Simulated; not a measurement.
# Bridging oxygens in 73SiO₂–27K₂O (mol %) glass

A 73SiO₂–27K₂O (mol %) glass at 2.38 g/cm³. 90 atoms were held at 4000 K as a melt, then quenched to 300 K at 50 K/ps, with the pair potential of Pedone and co-workers (2006). After that the atoms were relaxed with PBE in the fixed cell.

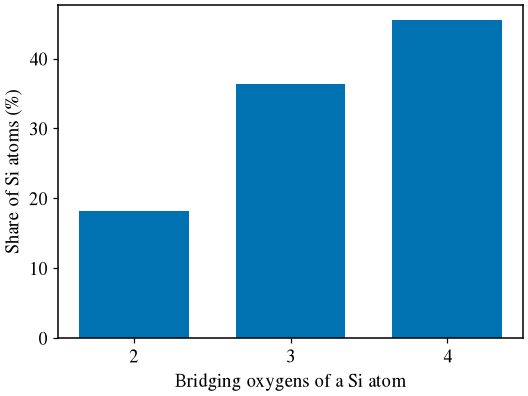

All 22 Si atoms have four oxygen neighbours. Bonds to K aren't counted here. An oxygen bridges where it is bound to two or more Si atoms: 36 of the 52 oxygens do, 16 hang on one such atom. On average a Si atom has 3.27 bridging oxygens. The composition alone fixes this mean: with 52 oxygens for 22 fourfold Si atoms and no oxygen left over, it has to be 8 − 2 × 52/22 = 3.27. The spread about it is the melt's doing. Neighbouring units (each a Si atom with its oxygens) share one corner each, never an edge.

Values given without a source come from calculations.

The run (relaxation of atoms, PBE, K8Si11O26, 90 atoms, k-mesh 1×1×1, cutoff 420 eV) took 1.9 min on 4 threads of Intel Xeon 6975P-C (Granite Rapids), shared host.
